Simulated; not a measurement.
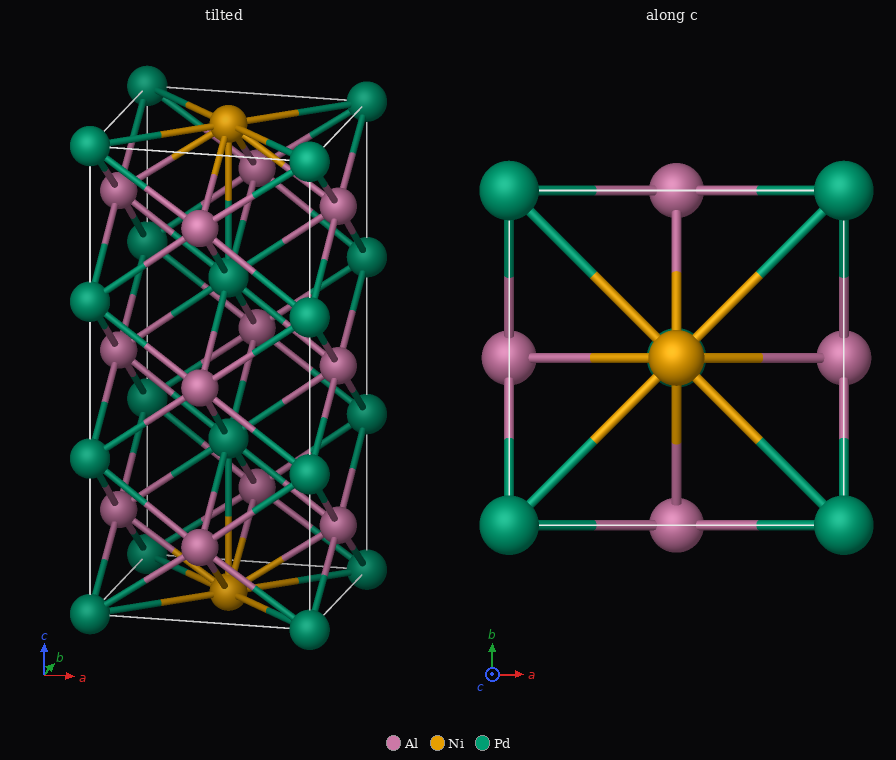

The figure gives a ball-and-stick picture of the atoms, viewed slightly off an axis and along the c axis. Thin lines show the conventional unit cell, with boundary atoms drawn in all their periodic places.

Al$_{6}$NiPd$_{5}$, space group P4/mmm (No. 123), a = 4.297 Å, b = 4.297 Å, c = 9.215 Å, α = 90.00°, β = 90.00°, γ = 90.00°. It goes back to a structure type filled with these elements by a generator (whether the compound takes this form wasn't checked). Earlier steps of the study, as a rule a relaxation of our own, may have changed the cell and positions, so they can lie some per cent off the listed ones. A calculation with the program used it as input.

This one geometry was computed with an electronic-structure code (DFT, plane waves, PAW) at three levels of theory: PBE, LDA and r2SCAN.

> Which level gives the highest pressure at this volume, and what does that say about its equilibrium volume?

Highest: PBE (0.0 GPa), which points to the largest equilibrium volume. Lowest, with the smallest volume: LDA (-9.5 GPa). Levels within 0.5 GPa of each other can't be told apart.

> How does the band gap change with the level of theory?

All levels give a metal.

> Collect the results in a table.

| level | cutoff (eV) | k-mesh of the run's cell | gap (eV) | pressure (GPa) |
| --- | --- | --- | --- | --- |
| PBE | 420 | 10×10×4 | metal | 0.0 |
| LDA | 420 | 10×10×4 | metal | -9.5 |
| r2SCAN | 500 | 10×10×4 | metal | -4.1 |

Gaps are taken on the k-mesh, the band path or extra points of each run.

Wall times with 12 atoms in the input: PBE single point, 82 s; LDA single point, 85 s; r2SCAN single point, 2.2 min. They ran on 4 threads of Intel Xeon at 2.5 GHz (Skylake/Cascade Lake). Launch command: `dft run input.yaml --threads 4 --pin off --max-ram 8192MiB --backend cpu --events-out ev --progress --plain --runs-dir out`. The times give a sense of scale, and aren't a controlled comparison. The hosts were shared, and the program was a development build.
